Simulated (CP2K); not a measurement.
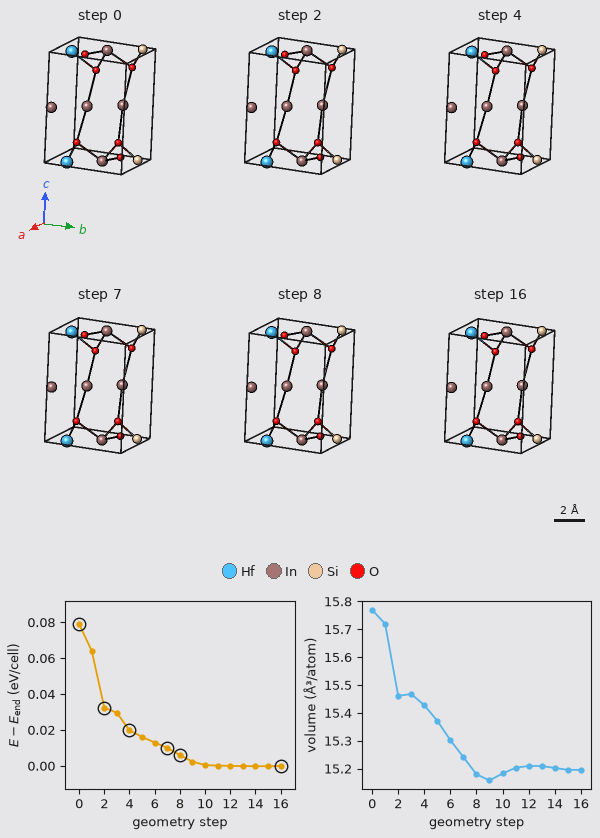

Frames of a relaxation of a crystal of HfIn4SiO6 (a generated structure, set up in C2), marked on the history of the run. A ball-and-stick model of the cell of the calculation, seen slightly off an axis.

The run lets cell and atoms move.

Computed with Kohn-Sham DFT of a periodic cell, PBE with D3(BJ), GTH-PBE with UZH-DZVP basis (CP2K). (k-point mesh 5 × 5 × 3; occupations fermi-dirac; smearing width 0.05 eV; target pressure 0 GPa; optimiser BFGS; no spin polarisation)

Question: What happens along the run?

Answer: The largest moves relative to the cell, 0.034 Å, are those of O atoms. Largest moves by element: O 0.034 Å, In 0.011 Å, Hf 0.002 Å. Si stays in place. Cell: a = b 5.431 → 5.397 Å (−0.6 %), c 7.636 → 7.454 Å (−2.4 %), α 97.0° → 97.1°, β 97.0° → 97.1°. Volume −3.6 %. Among the contacts that change: In–O 2.725 → 2.631 Å, Hf–O 2.134 → 2.110 Å, Hf–In 3.136 → 3.118 Å, O–Si 1.851 → 1.844 Å. The space group stays C2 (No. 5). After 16 geometry steps the energy has fallen by 79.0 meV per cell of the calculation. The largest force component goes from 0.29 to 0.014 eV/Å. From step 0 to 2: O atoms move most (0.02 Å), volume −2.0 %, energy −46.5 meV per cell of the calculation. From step 2 to 4: volume −0.2 %, energy −12.7 meV per cell of the calculation. From step 4 to 7: O atoms move most (0.02 Å), volume −1.2 %, energy −9.8 meV per cell of the calculation. From step 7 to 8: volume −0.4 %, energy −4.0 meV per cell of the calculation. From step 8 to 16: volume +0.1 %, energy −6.1 meV per cell of the calculation.

Run time: the PBE+D3(BJ) cell relaxation behind this (12 atoms in its input) took 9.8 min of wall time on 6 MPI ranks of Intel Xeon 6975P-C (Granite Rapids). The command was `OMP_NUM_THREADS=1 mpirun -n 6 cp2k.psmp -i hfin4sio6_vcrelax.inp -o hfin4sio6_vcrelax.out`. The host was shared with other jobs, which can slow a run.
